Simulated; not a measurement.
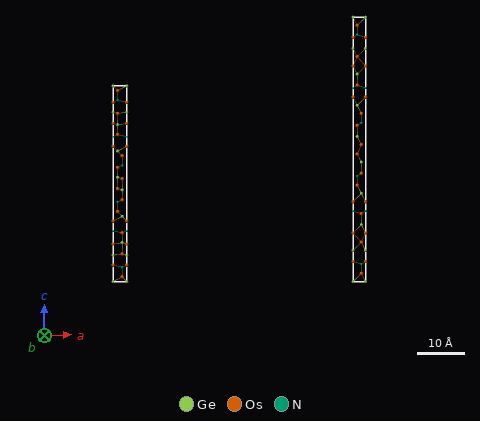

Two geometries of a crystal of Ge3Os6N2 (a generated structure, set up in R-3m), drawn at one scale. One is the start of a relaxation, the other its converged end. The picture is a ball-and-stick view of the conventional cell (3 times the calculation's cell), seen along the b axis. Lengths and directions refer to the drawn axes.

Computed with DFT, PAW plane waves, r2SCAN. (plane-wave cutoff 500 eV; k-point mesh 6 × 6 × 6; occupations fermi dirac; smearing width 0.1 eV; no spin polarisation; cell and atoms relaxed; at most 80 steps)

Question: Which one is relaxed?

Answer: The right one is the relaxed one. The start is a swapped structure. The largest moves relative to the cell, 0.94 Å, are those of Ge atoms. Largest moves by element: Ge 0.94 Å, Os 0.47 Å, N 0.42 Å. The volume changes by +11.0 %, with a = b 3.433 → 3.112 Å (−9.3 %), c 42.308 → 57.138 Å (+35.1 %). Near-neighbour distances that change, for instance: Ge–Os 2.433 → 3.780 Å, Os–Os 2.852 → 3.959 Å, Ge–Os 2.002 → 2.514 Å, Ge–Os 2.231 → 2.518 Å. Near contacts open: Ge–Os (2.43 → 3.78 Å). Among the angles between lasting bonds that change: Ge–Os–Ge 118.1° → 76.5°, Os–Ge–Os 118.1° → 76.5°, Os–Ge–Os 98.1° → 134.4°. The space group stays R-3m (No. 166). Over 22 accepted moves (25 points after the start) the energy falls by 1826 meV per atom. The largest force component goes from 7.2 to 0.005 eV/Å. Pressure: 81.99 GPa at the start and 0.00 GPa at the end. The line search rejected the trial step at point 16 of the run, counted from 0. At 2 points the geometry stayed and the basis and grid were re-selected for the new cell (energy shift of 24.6 meV per atom at most each time).

Run time: the run behind this (11 atoms in its input) took 10 min of wall time on 2 threads of AMD EPYC 7R43 (Zen 3), with a peak memory of 1.2 GiB. Command: `dft run input.yaml --threads 2 --pin off --max-ram 3584MiB --backend cpu --events-out ev --progress --plain --runs-dir out`. The host was shared, so the time is rough. The program was a development build.
